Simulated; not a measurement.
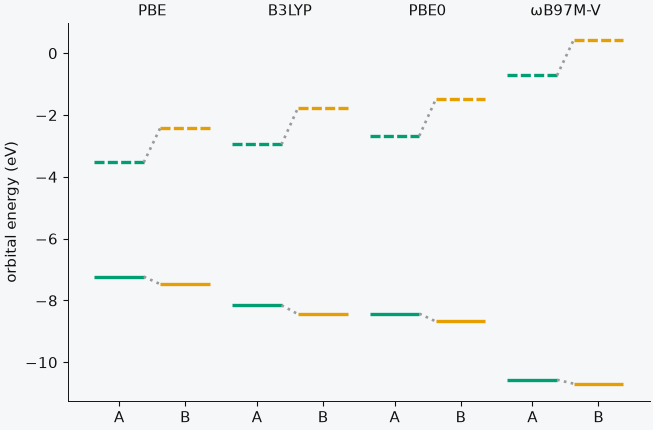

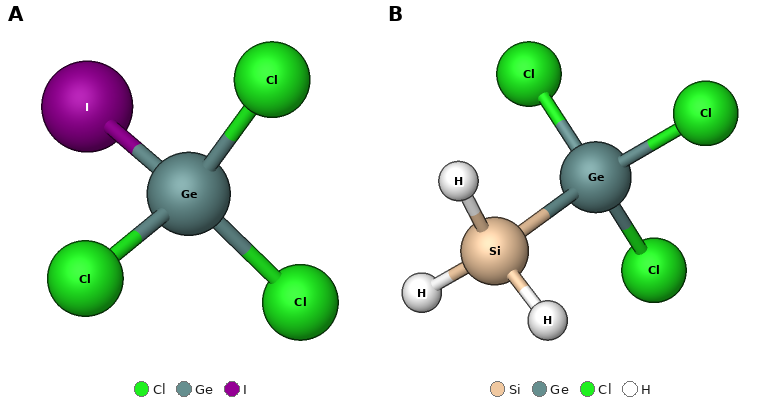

One change: A, GeICl₃ (SMILES [Cl][Ge]([Cl])([Cl])[I]), becomes B, GeSiH₃Cl₃ (SMILES [SiH3][Ge]([Cl])([Cl])[Cl]). I on Ge is replaced by SiH₃. HOMO (solid) and LUMO (dashed) computed in def2-TZVPP at PBE0-D4/def2-TZVP geometries, both minima by their frequencies, gas phase. Empty levels above zero depend strongly on the basis.

**What does the change do to HOMO and LUMO?**

PBE: the HOMO falls by 0.25 eV, the LUMO rises by 1.12 eV, and the separation goes from 3.70 to 5.06 eV. B3LYP: the HOMO falls by 0.29 eV, the LUMO rises by 1.19 eV, and the separation goes from 5.20 to 6.68 eV. PBE0: the HOMO falls by 0.25 eV, the LUMO rises by 1.19 eV, and the separation goes from 5.75 to 7.19 eV. ωB97M-V: the HOMO falls by 0.12 eV, the LUMO rises by 1.15 eV, and the separation goes from 9.85 to 11.12 eV.

**Do the functionals agree on the effect?**

They agree on the direction for both levels; the HOMO shift lies between −0.29 and −0.12 eV and the LUMO shift between 1.12 and 1.19 eV, while the separations themselves differ by up to 6.2 eV between functionals.

Caveats: core potentials past krypton; spin-orbit coupling is left out, and with I it can shift these values.
